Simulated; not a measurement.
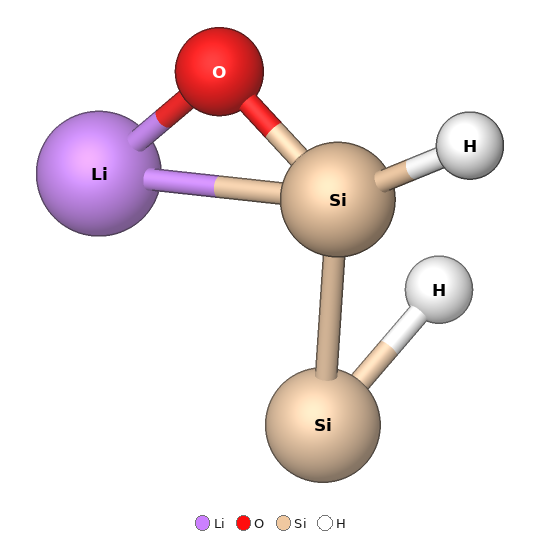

Charge 0, doublet. The geometry was computed by an optimisation with PBE0-D4/def2-TZVP. No frequency run is at hand to confirm it as a minimum. Level of theory: UKS r2SCAN-D4/def2-TZVPP.

What does the calculation give?

The species is H2LiOSi2.
- ⟨S²⟩ of the determinant: 0.762

Run time: the r2SCAN-D4/def2-TZVPP run behind this (6 atoms in its input) took 9 s of wall time on 2 threads of Arm Neoverse V2. The host was shared, and the program was a development build.
